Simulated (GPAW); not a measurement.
**An H-terminated Ge(111) film of 14 planes: surface electronic structure**

Wanted: the bands by layer, the work function or ionisation potential, and valence spectra of an H-terminated Ge(111) film of 14 planes.

Method: DFT, PBEsol, PAW datasets of GPAW, plane waves, scalar-relativistic, in GPAW 26.7.0.

**1. The starting structure**

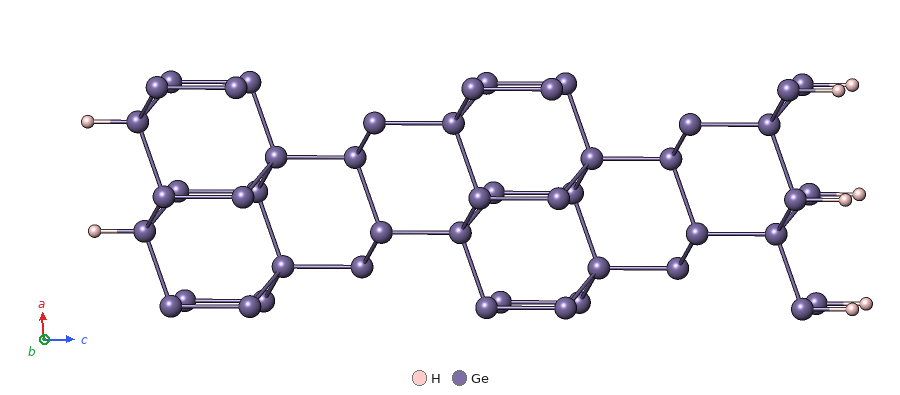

Start, viewed from the side, with the c axis across the page; hydrogen pink, germanium purple. 2×1×1 cells are drawn. Some periodic images of atoms are drawn too.

The cell holds 16 atoms: 2 H and 14 Ge. Cell: a = 4.001 Å, b = 4.001 Å, c = 37.517 Å, α = 90.0°, β = 90.0°, γ = 60.0°. It derives from Ge. How the cell was made: hydrogen film; 14 atomic planes, hydrogen on both faces; atomic planes: 14. Regions: L1, 1 atom (1 H); L2, 1 atom (1 Ge); L3, 1 atom (1 Ge); mid, 2 atoms (2 Ge); rest, 11 atoms (10 Ge and 1 H). Vacuum lies along c.

Structure file:

```cif
data_structure
_symmetry_space_group_name_H-M 'P 1'
_symmetry_Int_Tables_number 1
_cell_length_a 4.0008
_cell_length_b 4.0008
_cell_length_c 37.5165
_cell_angle_alpha 90.000
_cell_angle_beta 90.000
_cell_angle_gamma 60.000
_cell_volume 520.06
loop_
_atom_site_label
_atom_site_type_symbol
_atom_site_fract_x
_atom_site_fract_y
_atom_site_fract_z
_atom_site_occupancy
H1 H 0.00000 0.00000 0.81342 1
Ge2 Ge 0.00000 0.00000 0.77210 1
Ge3 Ge 0.66667 0.66667 0.75033 1
Ge4 Ge 0.66667 0.66667 0.68503 1
Ge5 Ge 0.33333 0.33333 0.66326 1
Ge6 Ge 0.33333 0.33333 0.59796 1
Ge7 Ge 0.00000 0.00000 0.57619 1
Ge8 Ge 0.00000 0.00000 0.51088 1
Ge9 Ge 0.66667 0.66667 0.48912 1
Ge10 Ge 0.66667 0.66667 0.42381 1
Ge11 Ge 0.33333 0.33333 0.40204 1
Ge12 Ge 0.33333 0.33333 0.33674 1
Ge13 Ge 0.00000 0.00000 0.31497 1
Ge14 Ge 0.00000 0.00000 0.24967 1
Ge15 Ge 0.66667 0.66667 0.22790 1
H16 H 0.66667 0.66667 0.18658 1
```

**2. Relaxation**

Levels and vacuum steps follow bond lengths, so the atoms are relaxed first. 6 atoms are held to stand for the bulk.

File run.py:

```python
import json
import numpy as np
from ase import Atoms
from ase.parallel import paropen
from gpaw import GPAW, PW, FermiDirac, Mixer, MixerDif, setup_paths
from ase.constraints import FixAtoms
from ase.optimize import BFGS

setup_paths.insert(0, '.')
atoms = Atoms(['H', 'Ge', 'Ge', 'Ge', 'Ge', 'Ge', 'Ge', 'Ge', 'Ge', 'Ge', 'Ge', 'Ge', 'Ge', 'Ge', 'Ge', 'H'],
              cell=[[4.00081, 0.0, 0.0], [2.000405, 3.464803, 0.0], [0.0, 0.0, 37.516549]],
              scaled_positions=[[0.0, 0.0, 0.813416], [0.0, 0.0, 0.772101], [0.666667, 0.666667, 0.750333], [0.666667, 0.666667, 0.685028], [0.333333, 0.333333, 0.66326], [0.333333, 0.333333, 0.597956], [0.0, 0.0, 0.576188], [0.0, 0.0, 0.510884], [0.666667, 0.666667, 0.489116], [0.666667, 0.666667, 0.423812], [0.333333, 0.333333, 0.402044], [0.333333, 0.333333, 0.33674], [0.0, 0.0, 0.314972], [0.0, 0.0, 0.249667], [0.666667, 0.666667, 0.227899], [0.666667, 0.666667, 0.186584]],
              pbc=(True, True, True))
params = dict(mode=PW(500),
              xc='PBEsol',
              kpts={'size': (6, 6, 1), 'gamma': True},
              occupations=FermiDirac(0.02),
              nbands=-13,
              maxiter=200,
              txt='gs.txt',
              mixer=Mixer(0.05, 8, 80))
atoms.set_constraint(FixAtoms([5, 6, 7, 8, 9, 10]))
atoms.calc = calc = GPAW(**params)
opt = BFGS(atoms, trajectory='relax.traj', logfile='relax.log')
done = opt.run(fmax=0.03, steps=45)
atoms.get_potential_energy()
ef = calc.get_fermi_level()
nk, ns = len(calc.get_ibz_k_points()), calc.get_number_of_spins()
out = dict(free=atoms.get_potential_energy(force_consistent=True), ef=ef, nel=calc.get_number_of_electrons(), cell=atoms.cell[:], frac=atoms.get_scaled_positions(wrap=False),
           eig=[[calc.get_eigenvalues(k, s) for k in range(nk)] for s in range(ns)], forces=atoms.get_forces(apply_constraint=False), done=bool(done))
out['v'] = calc.get_electrostatic_potential().mean(axis=(0, 1))
with paropen('out.json', 'w') as f:
    json.dump(out, f, default=lambda a: a.tolist())
```

Command:

```
$ gpaw-setup -f PBEsol H > setup.log
$ gpaw-setup -f PBEsol Ge > setup.log
$ OMP_NUM_THREADS=1 mpirun -n 2 gpaw python run.py > run.log
```

Numbers of over 12 decimals in the logs are rounded to 6 here.

The log of the run:

```text
__  _  _
 | _ |_)|_||  |
 |__||  | ||/\| - 26.7.0

units:  Angstrom and eV
cores:  2
OpenMP: True

Versions:

Paths:
        _gpaw.cpython-312-x86_64-linux-gnu.so

Git-hashes:

OMP_NUM_THREADS: 1

Environment variables:
  GPAW_CPUPY:          False
  GPAW_DEBUG:          False
  GPAW_MPI_BACKEND:    cgpaw
  GPAW_MPI_OPTIONS:    None
  GPAW_NO_C_EXTENSION: False
  GPAW_NO_GPU_MPI:     False
  GPAW_TRACE:          False
  GPAW_USE_GPUS:       False

Input parameters:
  mode=PW(ecut=500.0),
  kpts=MonkhorstPack(size=(6, 6, 1), gamma=True),
  maxiter=200,
  mixer=Pulay(name='pulay', nmaxold=8, beta=0.05, weight=80, sigma=0.015, g_ss=None),
  nbands=-13,
  occupations=Occupations(name='fermi-dirac', width=0.02, fixmagmom=False),
  xc=XC(name='PBEsol')

Diagonalizing LCAO Hamiltonian
Converting LCAO to pw mode

       H

       Ge          Ge

                   Ge
             Ge

             Ge

       Ge

       Ge          Ge

                   Ge

             Ge

             Ge
       Ge

       Ge          Ge

                   H

Atoms  # Å, Bohr magnetons
|    | symbol |        x |        y |         z |    initial magnetic moments |
|----|--------|----------|----------|-----------|-----------------------------|
|  0 |      H | 0.000000 | 0.000000 | 30.516561 | ( 0.0000,  0.0000,  0.0000) |
|  1 |     Ge | 0.000000 | 0.000000 | 28.966565 | ( 0.0000,  0.0000,  0.0000) |
|  2 |     Ge | 4.000812 | 2.309870 | 28.149905 | ( 0.0000,  0.0000,  0.0000) |
|  3 |     Ge | 4.000812 | 2.309870 | 25.699887 | ( 0.0000,  0.0000,  0.0000) |
|  4 |     Ge | 2.000403 | 1.154933 | 24.883226 | ( 0.0000,  0.0000,  0.0000) |
|  5 |     Ge | 2.000403 | 1.154933 | 22.433246 | ( 0.0000,  0.0000,  0.0000) |
|  6 |     Ge | 0.000000 | 0.000000 | 21.616585 | ( 0.0000,  0.0000,  0.0000) |
|  7 |     Ge | 0.000000 | 0.000000 | 19.166605 | ( 0.0000,  0.0000,  0.0000) |
|  8 |     Ge | 4.000812 | 2.309870 | 18.349944 | ( 0.0000,  0.0000,  0.0000) |
|  9 |     Ge | 4.000812 | 2.309870 | 15.899964 | ( 0.0000,  0.0000,  0.0000) |
| 10 |     Ge | 2.000403 | 1.154933 | 15.083303 | ( 0.0000,  0.0000,  0.0000) |
| 11 |     Ge | 2.000403 | 1.154933 | 12.633323 | ( 0.0000,  0.0000,  0.0000) |
| 12 |     Ge | 0.000000 | 0.000000 | 11.816662 | ( 0.0000,  0.0000,  0.0000) |
| 13 |     Ge | 0.000000 | 0.000000 |  9.366644 | ( 0.0000,  0.0000,  0.0000) |
| 14 |     Ge | 4.000812 | 2.309870 |  8.549984 | ( 0.0000,  0.0000,  0.0000) |
| 15 |      H | 4.000812 | 2.309870 |  6.999988 | ( 0.0000,  0.0000,  0.0000) |

Unit cell  # Å
| periodic |        x |        y |         z |   lengths |    angles |
|----------|----------|----------|-----------|-----------|-----------|
|      yes | 4.000810 | 0.000000 |  0.000000 |  4.000810 | 90.000000 |
|      yes | 2.000405 | 3.464803 |  0.000000 |  4.000810 | 90.000000 |
|      yes | 0.000000 | 0.000000 | 37.516549 | 37.516549 | 59.999999 |

Number of symmetries: 1
Symmetry operations  # r_c * U_cc + t_c -> r_c
|   | kind |            matrix            |
|---|------|------------------------------|
| 0 |  E   |  1, 0, 0,  0, 1, 0,  0, 0, 1 |

BZ-sampling:
  Number of BZ points: 36
  Number of IBZ points: 20

  Monkhorst-Pack size: [6, 6, 1]
  Monkhorst-Pack shift: [0.083333, 0.083333, 0.0]

K-points  # in reciprocal-cell coordinates
|     |                                coordinates |     weight |
|-----|--------------------------------------------|------------|
|   0 | (  0.00000000,   0.00000000,   0.00000000) | 0.02777778 |
|   1 | (  0.00000000,   0.16666667,   0.00000000) | 0.05555556 |
|   2 | (  0.00000000,   0.33333333,   0.00000000) | 0.05555556 |
|   3 | (  0.00000000,   0.50000000,   0.00000000) | 0.02777778 |
|   4 | (  0.16666667,  -0.33333333,   0.00000000) | 0.05555556 |
|   5 | (  0.16666667,  -0.16666667,   0.00000000) | 0.05555556 |
|   6 | (  0.16666667,   0.00000000,   0.00000000) | 0.05555556 |
|   7 | (  0.16666667,   0.16666667,   0.00000000) | 0.05555556 |
|   8 | (  0.16666667,   0.33333333,   0.00000000) | 0.05555556 |
|   9 | (  0.16666667,   0.50000000,   0.00000000) | 0.05555556 |
| ... |                                            |            |
|  19 | (  0.50000000,   0.50000000,   0.00000000) | 0.02777778 |

Plane wave coefficients: 13331
Cutoff: 500.0 eV

Spin-components: 1 (collinear spins)
Bands:           42
Projectors:      76
Spin-degeneracy: 2
Datatype:        complex128

  Storage: CPU
  Wave functions: 179_168_640 bytes (89_584_320 per core)
  Projectors: 140_775_360 bytes (70_387_680 per core)

Parallelization:
  kpt:    2
  domain: 1
  band:   1

Density:
  Valence electrons: 58.0
  Components: 1
  Grid points: [ 21  21 196]
  Charge: 0.0  # |e|

Potential:
  Grid points: [ 21  21 196]

species:
  H:
    name:    Hydrogen
    Z:       1.0
    valence: 1
    core:    0
    charge:  0.0  # [|e|]
    compensation charges:
      type: gauss
      rc: 0.15  # [Å]
      lmax: 2
    cutoffs:
      filter: 0.85  # [Å]
      core: 0.53  # [Å]
    projectors
    | kind |    occ | energy [eV] | rcut [Å] |
    |------|--------|-------------|----------|
    |   1s |  1.000 |      -6.334 |    0.476 |
    |    s |        |      20.878 |    0.476 |
    |    p |        |       0.000 |    0.476 |

    Using partial waves for H as LCAO basis

  Ge:
    name:    Germanium
    Z:       32.0
    valence: 4
    core:    28
    charge:  0.0  # [|e|]
    compensation charges:
      type: gauss
      rc: 0.32  # [Å]
      lmax: 2
    cutoffs:
      filter: 1.77  # [Å]
      core: 3.42  # [Å]
    projectors
    | kind |    occ | energy [eV] | rcut [Å] |
    |------|--------|-------------|----------|
    |   4s |  2.000 |     -11.738 |    1.005 |
    |   4p |  2.000 |      -3.898 |    1.005 |
    |    s |        |      15.473 |    1.005 |
    |    p |        |      23.314 |    1.005 |
    |    d |        |       0.000 |    1.005 |

    Using partial waves for Ge as LCAO basis

Reference energy: -798805.127960  # eV

eigensolver:
  PPCG
  Converge bands: occupied
  niter=2

density mixing:
  Pulay-Mixer
  Linear mixing parameters: 0.05
  Old densities: 8
  Fourier metric: weight=80, sigma=0.015

occupation numbers:
  Fermi-Dirac:
    width: 0.0200  # eV

poisson solver:
  ecut: 4000.0  # eV

xc functional:
  name: PBEsol with 2 nearest neighbor stencil

Initialization done in: 5.617 s

convergence criteria:
- Maximum [total energy] change in last 3 cyles: 0.0005 eV / valence electron
- Maximum integral of absolute [dens]ity change: 0.0001 electrons / valence electron
- Maximum integral of absolute [eigenst]ate change: 4e-08 eV^2 / valence electron
[...]
Fermi level: 2.053
Eigenvalues  # (at kpt = [0.000, 0.000, 0.000])
| band index |      eig [eV] | occ [0-2] |
|------------|---------------|-----------|
[...]
|        ... |               |           |
[...]
|        ... |               |           |
[...]
Gap: 0.248 eV
Transition (v -> c):
  (s=0, k=0, n=28, [0.00, 0.00, 0.00]) -> (s=0, k=0, n=29, [0.00, 0.00, 0.00])
No difference between direct/indirect transitions

Forces  # eV/Ang
|        x |        y |        z |
|----------|----------|----------|
[...]
Force computation time: 1.851  # s

       H

       Ge          Ge

[...]
Ge          Ge

[...]
Ge          Ge

                   H

Atoms  # Å, Bohr magnetons
|    | symbol |        x |        y |         z |    initial magnetic moments |
|----|--------|----------|----------|-----------|-----------------------------|
|  0 |      H | 0.000000 | 0.000000 | 30.516162 | ( 0.0000,  0.0000,  0.0000) |
[...]
| 15 |      H | 4.000811 | 2.309869 |  7.000387 | ( 0.0000,  0.0000,  0.0000) |

Unit cell  # Å
| periodic |        x |        y |         z |   lengths |    angles |
|----------|----------|----------|-----------|-----------|-----------|
|      yes | 4.000810 | 0.000000 |  0.000000 |  4.000810 | 90.000000 |
|      yes | 2.000405 | 3.464803 |  0.000000 |  4.000810 | 90.000000 |
|      yes | 0.000000 | 0.000000 | 37.516549 | 37.516549 | 59.999999 |

Initialization done in: 2.195 s

convergence criteria:
- Maximum [total energy] change in last 3 cyles: 0.0005 eV / valence electron
- Maximum integral of absolute [dens]ity change: 0.0001 electrons / valence electron
- Maximum integral of absolute [eigenst]ate change: 4e-08 eV^2 / valence electron
maximum number of iterations: 200

SCF iterations
|iter     |     time |      energy | eigst |  dens |
|---------|----------|-------------|-------|-------|
|iter:   1|          |  -74.963341c| -4.87 |       |
|iter:   2|          |  -74.962555c| -5.64 | -2.93 |
|iter:   3|          |  -74.962358c| -5.69 | -3.27 |
|iter:   4|          |  -74.962339c| -6.45 | -3.61 |
|iter:   5|          |  -74.962333c| -7.07 | -3.89 |
|iter:   6|          |  -74.962331c| -7.57c| -4.05c|

Converged in 6 steps
SCF loop duration: 58.783 s (9.797 s/step)
Energy contributions relative to reference atoms: (reference = -798805.127960)

Energy contributions:
  Kinetic:         178.897126
  Coulomb:        -162.782605
  Zero:              0.009034
  External:          0.000000
  Xc:              -91.085863
  Entropy:          -0.000045
  Spinorbit:         0.000000
  ----------------------------
  Free energy:     -74.962354
  Extrapolated:    -74.962331

dipole moment: (-99.490181, -57.440682, 0.001030)  # |e|*Ang

Fermi level: 2.056
Eigenvalues  # (at kpt = [0.000, 0.000, 0.000])
| band index |      eig [eV] | occ [0-2] |
|------------|---------------|-----------|
[...]
|        ... |               |           |
[...]
|        ... |               |           |
[...]
Gap: 0.249 eV
Transition (v -> c):
  (s=0, k=0, n=28, [0.00, 0.00, 0.00]) -> (s=0, k=0, n=29, [0.00, 0.00, 0.00])
No difference between direct/indirect transitions

Forces  # eV/Ang
|        x |        y |        z |
|----------|----------|----------|
[...]
Force computation time: 1.813  # s

       H

       Ge          Ge

                   Ge
             Ge

             Ge

       Ge

       Ge          Ge

                   Ge

             Ge

             Ge
       Ge

       Ge          Ge

                   H

Atoms  # Å, Bohr magnetons
|    | symbol |         x |         y |         z |    initial magnetic moments |
|----|--------|-----------|-----------|-----------|-----------------------------|
|  0 |      H |  0.000000 |  0.000000 | 30.514285 | ( 0.0000,  0.0000,  0.0000) |
[...]
|  7 |     Ge |  0.000000 |  0.000000 | 19.166605 | ( 0.0000,  0.0000,  0.0000) |
|  8 |     Ge |  4.000812 |  2.309870 | 18.349944 | ( 0.0000,  0.0000,  0.0000) |
|  9 |     Ge |  4.000812 |  2.309870 | 15.899964 | ( 0.0000,  0.0000,  0.0000) |
| 10 |     Ge |  2.000403 |  1.154933 | 15.083303 | ( 0.0000,  0.0000,  0.0000) |
| 11 |     Ge |  2.000407 |  1.154935 | 12.627638 | ( 0.0000,  0.0000,  0.0000) |
| 12 |     Ge |  0.000002 |  0.000001 | 11.803952 | ( 0.0000,  0.0000,  0.0000) |
| 13 |     Ge |  0.000003 |  0.000002 |  9.354519 | ( 0.0000,  0.0000,  0.0000) |
| 14 |     Ge |  4.000812 |  2.309870 |  8.568102 | ( 0.0000,  0.0000,  0.0000) |
| 15 |      H |  4.000811 |  2.309869 |  7.002264 | ( 0.0000,  0.0000,  0.0000) |

Unit cell  # Å
| periodic |        x |        y |         z |   lengths |    angles |
|----------|----------|----------|-----------|-----------|-----------|
|      yes | 4.000810 | 0.000000 |  0.000000 |  4.000810 | 90.000000 |
|      yes | 2.000405 | 3.464803 |  0.000000 |  4.000810 | 90.000000 |
|      yes | 0.000000 | 0.000000 | 37.516549 | 37.516549 | 59.999999 |

Initialization done in: 2.184 s

convergence criteria:
- Maximum [total energy] change in last 3 cyles: 0.0005 eV / valence electron
- Maximum integral of absolute [dens]ity change: 0.0001 electrons / valence electron
- Maximum integral of absolute [eigenst]ate change: 4e-08 eV^2 / valence electron
maximum number of iterations: 200

SCF iterations
|iter     |     time |      energy | eigst |  dens |
|---------|----------|-------------|-------|-------|
|iter:   1|          |  -74.963416c| -4.87 |       |
|iter:   2|          |  -74.962669c| -5.65 | -2.92 |
|iter:   3|          |  -74.962484c| -5.71 | -3.24 |
|iter:   4|          |  -74.962464c| -6.42 | -3.56 |
|iter:   5|          |  -74.962456c| -6.71 | -3.83 |
|iter:   6|          |  -74.962454c| -7.51c| -4.02c|

Converged in 6 steps
SCF loop duration: 58.797 s (9.799 s/step)
Energy contributions relative to reference atoms: (reference = -798805.127960)

Energy contributions:
  Kinetic:         179.052715
  Coulomb:        -162.911822
  Zero:              0.009150
  External:          0.000000
  Xc:              -91.112475
  Entropy:          -0.000045
  Spinorbit:         0.000000
  ----------------------------
  Free energy:     -74.962477
  Extrapolated:    -74.962454

dipole moment: (-60.357825, -34.847606, 0.001294)  # |e|*Ang

Fermi level: 2.059
Eigenvalues  # (at kpt = [0.000, 0.000, 0.000])
| band index |      eig [eV] | occ [0-2] |
|------------|---------------|-----------|
[...]
|        ... |               |           |
[...]
|         30 |         2.286 |     0.000 |
|         31 |         2.384 |     0.000 |
|         32 |         2.462 |     0.000 |
|         33 |         2.636 |     0.000 |
|         34 |         2.874 |     0.000 |
|         35 |         2.936 |     0.000 |
|         36 |         4.555 |     0.000 |
|        ... |               |           |
|         41 |         4.961 |     0.000 |

Gap: 0.249 eV
Transition (v -> c):
  (s=0, k=0, n=28, [0.00, 0.00, 0.00]) -> (s=0, k=0, n=29, [0.00, 0.00, 0.00])
No difference between direct/indirect transitions

Forces  # eV/Ang
|        x |        y |        z |
|----------|----------|----------|
[...]
| -0.00002 | -0.00001 |  0.01876 |  # Ge   8
| -0.00004 | -0.00002 | -0.02647 |  # Ge   9
|  0.00006 |  0.00003 | -0.03730 |  # Ge  10
|  0.00001 |  0.00000 | -0.01510 |  # Ge  11
|  0.00001 |  0.00001 |  0.00178 |  # Ge  12
|  0.00000 |  0.00000 |  0.00475 |  # Ge  13
|  0.00001 |  0.00001 |  0.01201 |  # Ge  14
| -0.00000 | -0.00000 | -0.00883 |  # H   15

Force computation time: 1.805  # s

timing:  # [seconds]
  Total:  652.569  # ━━━━━━━━━━━━━━━━━━━━━━━━━━━━━━━━━━━━━━━━━━━━━━━━━━━━━━━━
  Init:     5.167  # ╸
  SCF:    618.805  # ━━━━━━━━━━━━━━━━━━━━━━━━━━━━━━━━━━━━━━━━━━━━━━━━━━━━━
  Forces:  13.501  # ━
  Move:    13.536  # ━

Max RSS: 476.074  # MiB
```

It took 11 min on 2 MPI ranks of Intel Xeon at 2.80GHz (Skylake/Cascade Lake), shared host; 21 min of CPU time.

Step by step:

```
step  energy less that of the first step (eV)  largest force (eV/Å)
   1                                   0.0000                0.4511
   2                                  -0.0064                0.2371
   3                                  -0.0093                0.0628
   4                                  -0.0096                0.0663
   5                                  -0.0105                0.0682
   6                                  -0.0108                0.0430
   7                                  -0.0109                0.0151
```

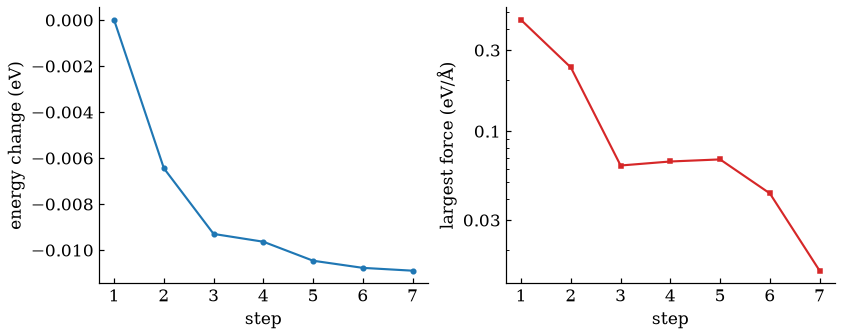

Energy and largest force along the relaxation.

The atoms that moved most (Å):

```
atom     dx     dy      dz  length
Ge15  0.000  0.000   0.018   0.018
 Ge2  0.000  0.000  -0.018   0.018
 Ge4  0.000  0.000   0.013   0.013
Ge13  0.000  0.000  -0.013   0.013
Ge14  0.000  0.000  -0.012   0.012
 Ge3  0.000  0.000   0.012   0.012
 Ge5  0.000  0.000   0.006   0.006
Ge12  0.000  0.000  -0.006   0.006
```

The relaxed structure:

```xyz
16
Lattice="4.0008 0.0000 0.0000 2.0004 3.4648 0.0000 0.0000 0.0000 37.5165" Properties=species:S:1:pos:R:3
H     0.0000    0.0000   30.5143
Ge    0.0000    0.0000   28.9484
Ge    4.0008    2.3099   28.1620
Ge    4.0008    2.3099   25.7126
Ge    2.0004    1.1549   24.8889
Ge    2.0004    1.1549   22.4332
Ge    0.0000    0.0000   21.6166
Ge    0.0000    0.0000   19.1666
Ge    4.0008    2.3099   18.3499
Ge    4.0008    2.3099   15.9000
Ge    2.0004    1.1549   15.0833
Ge    2.0004    1.1549   12.6276
Ge    0.0000    0.0000   11.8040
Ge    0.0000    0.0000    9.3545
Ge    4.0008    2.3099    8.5681
H     4.0008    2.3099    7.0023
```

This step gave:

```yaml
free_energy: -74.9625 eV
fermi_energy: 2.059 eV
gap_on_the_k_mesh: 0.2489 eV
ionisation_potential_upper_face: 4.257 eV
upper_vacuum_level_less_the_lowest_empty_level_kohn_sham_affinity: 4.009 eV
ionisation_potential_lower_face: 4.257 eV
```

The relaxation ends 0.7 meV an atom lower, with a reported largest force of 0.015 eV/Å.

(Part 1 of 3 ends here.)

[Logs are printed without paths, hosts, clocks, repeated set-up lines and the standing remarks that a program may print on its own settings, such as how far it seeks lower states.]

[Hosts, paths, dates, database ids (printed as entryN), source tags and the programs' standing remarks are cut or masked in the printed files.]

[Maps of the electrostatic potential energy from the unnamed code leave out the sawtooth potential of an applied field or a dipole correction, so their vacuum need not be flat; work functions include it.]
